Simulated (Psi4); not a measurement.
## Run report: GeNH3, property calculation

System: GeNH3.
Method: B3LYP/cc-pVTZ, RKS (Psi4 1.11).

The geometry comes from this level: PBE0-D4/def2-TZVP.

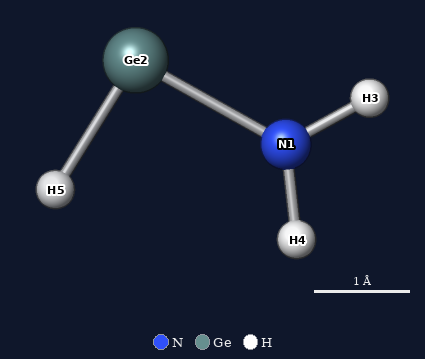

*The structure as given in the input (ball-and-stick view, seen on its broad side; atoms are numbered from 1 in the order of the input). Sticks mark near contacts.*

### Input file (job.dat)
```
memory 1.6 GB

molecule geom {
  N     -0.15892597    -1.13799307     0.18405932
  Ge     1.86856119     1.61269227     0.49095085
  H      0.34128454    -2.83836864     0.87928957
  H     -1.86138023    -1.17181917    -0.66612846
  H     -0.09505322     3.39621579    -0.96621697
  units au
  symmetry c1
}

set basis cc-pVTZ
set puream true
set scf_type df
set dft_radial_points 99
set dft_spherical_points 590
set df_basis_scf def2-universal-jfit

result, w = energy("b3lyp", return_wfn=True)
oeprop(w, "DIPOLE", "QUADRUPOLE", "MULLIKEN_CHARGES", "LOWDIN_CHARGES", title="B3LYP")
print_variables()
```

Run on 1 thread of AMD EPYC (Zen 5), 16 GiB of memory available, shared host.

Command:
```bash
psi4 -i job.dat -o job.out -n 1
```

### The program's output
```
Psi4 1.11 release

   => Loading Basis Set <=

    Name: CC-PVTZ
    Role: ORBITAL
    Keyword: BASIS

         ---------------------------------------------------------
                                   SCF
                              RKS Reference
                        1 Threads,   1525 MiB Core
         ---------------------------------------------------------

  ==> Geometry <==

    Molecular point group: c1
    Full point group: C1

    Geometry (in Bohr), charge = 0, multiplicity = 1:

       Center              X                  Y                   Z               Mass
    ------------   -----------------  -----------------  -----------------  -----------------
         N           -1.635301563922    -2.266750631731    -0.234973833466    14.003074004430
         GE           0.392185596078     0.483934708269     0.071917696534    73.921177761000
         H           -1.135091053922    -3.967126201731     0.460256416534     1.007825032230
         H           -3.337755823922    -2.300576731731    -1.085161613466     1.007825032230
         H           -1.571428813922     2.267458228269    -1.385250123466     1.007825032230

  Running in c1 symmetry.

  Rotational constants: A =      4.26296  B =      0.35445  C =      0.32724 [cm^-1]
  Rotational constants: A = 127800.40338  B =  10626.19837  C =   9810.48755 [MHz]
  Nuclear repulsion =   98.834761047303033

  Charge       = 0
  Multiplicity = 1
  Electrons    = 42
  Nalpha       = 21
  Nbeta        = 21

  ==> Algorithm <==

  SCF Algorithm Type is DF.
  DIIS enabled.
  MOM disabled.
  Fractional occupation disabled.
  Guess Type is SAD.
  Energy threshold   = 1.00e-06
  Density threshold  = 1.00e-06
  Integral threshold = 1.00e-12

  ==> Primary Basis <==

  Basis Set: CC-PVTZ
    Blend: CC-PVTZ
    Number of shells: 43
    Number of basis functions: 115
    Number of Cartesian functions: 129
    Spherical Harmonics?: true
    Max angular momentum: 3

  ==> DFT Potential <==

   => LibXC <=

    Version 7.1.2

   => Composite Functional: B3LYP <=

    B3LYP Hyb-GGA Exchange-Correlation Functional

    Deriv               =              1
    GGA                 =           TRUE
    Meta                =          FALSE

    Exchange Hybrid     =           TRUE
    MP2 Hybrid          =          FALSE

   => Exchange Functionals <=

    0.0800   Slater exchange
    0.7200         Becke 88

   => Exact (HF) Exchange <=

    0.2000               HF

   => Correlation Functionals <=

    0.1900   Vosko, Wilk & Nusair (VWN5_RPA)
    0.8100   Lee, Yang & Parr

   => LibXC Density Thresholds  <==

    XC_HYB_GGA_XC_B3LYP:  1.00E-15

   => Molecular Quadrature <=

    Radial Scheme          =       TREUTLER
    Pruning Scheme         =           NONE
    Nuclear Scheme         =       TREUTLER

    Blocking Scheme        =         OCTREE
    BS radius alpha        =              1
    Pruning alpha          =              1
    Radial Points          =             99
    Spherical Points       =            590
    Total Points           =         278900
    Total Blocks           =           2049
    Max Points             =            256
    Max Functions          =            115
    Weights Tolerance      =       1.00E-15

   => Loading Basis Set <=

    Name: DEF2-UNIVERSAL-JFIT
    Role: JKFIT
    Keyword: DF_BASIS_SCF

  ==> Integral Setup <==

  DFHelper Memory: AOs need 0.017 GiB; user supplied 0.292 GiB.
  SCF_SUBTYPE=INCORE selected. In-core MEM_DF algorithm will be used.
  Using in-core AOs.

  ==> MemDFJK: Density-Fitted J/K Matrices <==

    J tasked:                   Yes
    K tasked:                   Yes
    wK tasked:                   No
    Memory [MiB]:               299
    Algorithm:                 Core
    Schwarz Cutoff:           1E-12
    Mask sparsity (%):       0.0454
    Fitting Condition:        1E-10

   => Auxiliary Basis Set <=

  Basis Set: DEF2-UNIVERSAL-JFIT
    Blend: DEF2-UNIVERSAL-JFIT
    Number of shells: 48
    Number of basis functions: 140
    Number of Cartesian functions: 170
    Spherical Harmonics?: true
    Max angular momentum: 4

  Cached 100.0% of DFT collocation blocks in 0.825 [GiB].

  Minimum eigenvalue in the overlap matrix is 1.6027513855E-03.
  Reciprocal condition number of the overlap matrix is 2.7009802714E-04.
    Using symmetric orthogonalization.

  ==> Pre-Iterations <==

  SCF Guess: Superposition of Atomic Densities via on-the-fly atomic UHF (no occupation information).

   -------------------------
    Irrep   Nso     Nmo
   -------------------------
     A        115     115
   -------------------------
    Total     115     115
   -------------------------

  ==> Iterations <==

                           Total Energy        Delta E     RMS |[F,P]|

   @DF-RKS iter SAD: -2126.55938030232846   -2.12656e+03   0.00000e+00
   @DF-RKS iter   1: -2128.77594523393327   -2.21656e+00   1.84941e-02 ADIIS/DIIS
   @DF-RKS iter   2: -2126.71922829232790    2.05672e+00   3.66572e-02 ADIIS/DIIS
   @DF-RKS iter   3: -2129.96612439240198   -3.24690e+00   2.52300e-03 ADIIS/DIIS
   @DF-RKS iter   4: -2129.98224003061068   -1.61156e-02   8.58615e-04 ADIIS/DIIS
   @DF-RKS iter   5: -2129.98759401034476   -5.35398e-03   2.70550e-04 ADIIS/DIIS
   @DF-RKS iter   6: -2129.98792543141462   -3.31421e-04   3.75976e-05 DIIS
   @DF-RKS iter   7: -2129.98793669140059   -1.12600e-05   8.30325e-06 DIIS
   @DF-RKS iter   8: -2129.98793724472125   -5.53321e-07   1.41053e-06 DIIS
   @DF-RKS iter   9: -2129.98793725923770   -1.45164e-08   2.11054e-07 DIIS
  Energy and wave function converged.

  ==> Post-Iterations <==

   Electrons on quadrature grid:
      Ntotal   =   42.0000008298 ; deviation = 8.298e-07

    Orbital Energies [Eh]
    ---------------------

    Doubly Occupied:

       1A   -398.237159     2A    -49.402415     3A    -43.966009
       4A    -43.964446     5A    -43.962964     6A    -14.318486
       7A     -6.127249     8A     -4.322246     9A     -4.316639
      10A     -4.312444    11A     -1.143883    12A     -1.139643
      13A     -1.136327    14A     -1.136065    15A     -1.131059
      16A     -0.849637    17A     -0.519961    18A     -0.500059
      19A     -0.350872    20A     -0.288017    21A     -0.235426

    Virtual:

      22A     -0.069482    23A      0.005748    24A      0.068250
      25A      0.087559    26A      0.091127    27A      0.154087
      28A      0.197177    29A      0.197610    30A      0.234047
      31A      0.242537    32A      0.249762    33A      0.311520
      34A      0.332561    35A      0.354416    36A      0.439268
      37A      0.477233    38A      0.499528    39A      0.510863
      40A      0.543496    41A      0.624953    42A      0.636178
      43A      0.672552    44A      0.754078    45A      0.803486
      46A      0.874030    47A      0.942596    48A      0.993967
      49A      0.995091    50A      1.021086    51A      1.074163
      52A      1.082005    53A      1.143672    54A      1.162159
      55A      1.177682    56A      1.201387    57A      1.251488
      58A      1.268151    59A      1.270182    60A      1.278989
      61A      1.372811    62A      1.436423    63A      1.445791
      64A      1.457717    65A      1.484776    66A      1.573972
      67A      1.628907    68A      1.679800    69A      1.707980
      70A      1.801688    71A      1.851634    72A      2.335240
      73A      2.531263    74A      2.782586    75A      2.882455
      76A      2.924982    77A      3.111849    78A      3.124202
      79A      3.213823    80A      3.220589    81A      3.271848
      82A      3.279141    83A      3.387948    84A      3.479812
      85A      3.492371    86A      3.514512    87A      3.572509
      88A      3.675506    89A      3.738096    90A      3.768060
      91A      3.864470    92A      3.917332    93A      3.931827
      94A      3.939237    95A      3.947808    96A      4.042636
      97A      4.111458    98A      4.156791    99A      4.168336
     100A      4.335954   101A      4.374443   102A      4.524364
     103A      4.596756   104A      4.666394   105A      4.753418
     106A      4.930579   107A      5.414725   108A      5.546176
     109A      5.619130   110A      5.630834   111A      5.687778
     112A      5.833593   113A      6.027086   114A      6.835445
     115A     11.681859

    Final Occupation by Irrep:
              A
    DOCC [    21 ]
    NA   [    21 ]
    NB   [    21 ]

  @DF-RKS Final Energy: -2129.98793725923770

   => Energetics <=

    Nuclear Repulsion Energy =             98.8347610473030329
    One-Electron Energy =               -3165.6538463015713205
    Two-Electron Energy =                1006.8126223118151756
    DFT Exchange-Correlation Energy =     -69.9814743167842295
    Empirical Dispersion Energy =           0.0000000000000000
    VV10 Nonlocal Energy =                  0.0000000000000000
    Total Energy =                      -2129.9879372592376967

Computation Completed

Properties will be evaluated at   0.000000,   0.000000,   0.000000 [a0]

Properties computed using the SCF density matrix

 Multipole Moments:

 ------------------------------------------------------------------------------------
     Multipole            Electronic (a.u.)      Nuclear  (a.u.)        Total (a.u.)
 ------------------------------------------------------------------------------------

 L = 1.  Multiply by 2.5417464519 to convert [e a0] to [Debye]
 Dipole X            :          4.5935471           -4.9414476           -0.3479004
 Dipole Y            :          3.8222606           -4.3815885           -0.5593279
 Dipole Z            :          1.3238624           -1.3536059           -0.0297434
 Magnitude           :                                                    0.6593687

 ------------------------------------------------------------------------------------

	total time  =          8 seconds =       0.13 minutes

Properties will be evaluated at   0.000000,   0.000000,   0.000000 [a0]

Properties computed using the B3LYP density matrix

 Multipole Moments:

 ------------------------------------------------------------------------------------
     Multipole            Electronic (a.u.)      Nuclear  (a.u.)        Total (a.u.)
 ------------------------------------------------------------------------------------

 L = 1.  Multiply by 2.5417464519 to convert [e a0] to [Debye]
 Dipole X            :          4.5935471           -4.9414476           -0.3479004
 Dipole Y            :          3.8222606           -4.3815885           -0.5593279
 Dipole Z            :          1.3238624           -1.3536059           -0.0297434
 Magnitude           :                                                    0.6593687

 L = 2.  Multiply by 1.3450342976 to convert [e a0^2] to [Debye ang]
 Quadrupole XX       :        -57.0000474           38.5398179          -18.4602295
 Quadrupole XY       :        -39.3830990           40.6397607            1.2566617
 Quadrupole XZ       :         -9.2944158            8.8687278           -0.4256880
 Quadrupole YY       :        -86.3804760           69.6333891          -16.7470870
 Quadrupole YZ       :         -2.1328540            2.3717061            0.2388521
 Quadrupole ZZ       :        -22.4060454            3.8603275          -18.5457179
 Traceless XX        :         -1.7378578            1.1953064           -0.5425514
 Traceless YY        :        -31.1182864           32.2888776            1.1705911
 Traceless ZZ        :         32.8561442          -33.4841840           -0.6280398

 ------------------------------------------------------------------------------------
  Mulliken Charges: (a.u.)
   Center  Symbol    Alpha    Beta     Spin     Total
       1     N     3.68252  3.68252  0.00000 -0.36503
       2    GE    15.89776 15.89776  0.00000  0.20448
       3     H     0.42589  0.42589  0.00000  0.14822
       4     H     0.42212  0.42212  0.00000  0.15577
       5     H     0.57172  0.57172  0.00000 -0.14343

   Total alpha = 21.00000, Total beta = 21.00000, Total charge = -0.00000

  Lowdin Charges: (a.u.)
   Center  Symbol    Alpha    Beta     Spin     Total
       1     N     3.36772  3.36772  0.00000  0.26456
       2    GE    15.94618 15.94618  0.00000  0.10764
       3     H     0.55692  0.55692  0.00000 -0.11383
       4     H     0.55583  0.55583  0.00000 -0.11166
       5     H     0.57336  0.57336  0.00000 -0.14672

  Total alpha = 21.00000, Total beta = 21.00000, Total charge = -0.00000

  Variable Map:
  ----------------------------------------------------------------------------
  "CURRENT ENERGY"              =>   -2129.987937259238
  "CURRENT REFERENCE ENERGY"    =>   -2129.987937259238
  "DD SOLVATION ENERGY"         =>       0.000000000000
  "DFT FUNCTIONAL TOTAL ENERGY" =>   -2129.987937259238
  "DFT TOTAL ENERGY"            =>   -2129.987937259238
  "DFT VV10 ENERGY"             =>       0.000000000000
  "DFT XC ENERGY"               =>     -69.981474316784
  "GRID ELECTRONS ALPHA"        =>      21.000000414924
  "GRID ELECTRONS BETA"         =>      21.000000414924
  "GRID ELECTRONS TOTAL"        =>      42.000000829847
  "NUCLEAR REPULSION ENERGY"    =>      98.834761047303
  "ONE-ELECTRON ENERGY"         =>   -3165.653846301571
  "PCM POLARIZATION ENERGY"     =>       0.000000000000
  "PE ENERGY"                   =>       0.000000000000
  "SCF ITERATION ENERGY"        =>   -2129.987937259238
  "SCF ITERATIONS"              =>       9.000000000000
  "SCF TOTAL ENERGY"            =>   -2129.987937259238
  "TWO-ELECTRON ENERGY"         =>    1006.812622311815
  "XC GRID RADIAL POINTS"       =>      99.000000000000
  "XC GRID SPHERICAL POINTS"    =>     590.000000000000
  "XC GRID TOTAL POINTS"        =>  278900.000000000000

  Array Variable Map:
  ----------------------------------------------------------------------------
  "B3LYP DIPOLE"                =>      -0.347900423248 ... -0.029743443060 1 by 3
  "B3LYP QUADRUPOLE"            =>     -18.460229498866 ... -18.545717920210 1 by 6
  "CURRENT DIPOLE"              =>      -0.347900423248 ... -0.029743443060 1 by 3
  "SCF DIPOLE"                  =>      -0.347900423248 ... -0.029743443060 1 by 3
  "SCF TOTAL ENERGIES"          =>   -2126.559380302328 ... -2129.987937259238 1 by 10

    Psi4 run time: 0:00:08.45
```

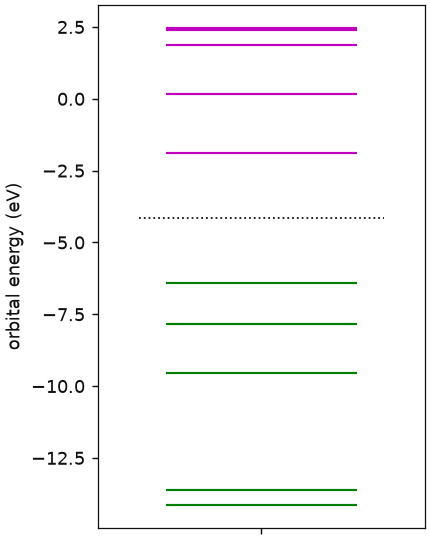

*Orbital energies near the frontier; the dotted line parts filled from empty levels, and levels within 0.02 eV of each other stand side by side.*

Highest filled −6.41 eV, lowest empty −1.89 eV, 4.52 eV apart.

### Key numbers

```csv
quantity,value
outcome,converged
total energy,−2129.987937 hartree
basis functions,115
HOMO,−6.41 eV
LUMO,−1.89 eV
dipole moment,1.68 D
wall time,9.3 s
peak memory,1.5 GiB
```

These settings are looser than, or depart from, a standard set-up, so the numbers are not reference values for this system. The record of the run, not the program, notes: Coulomb fitting set used for exchange.
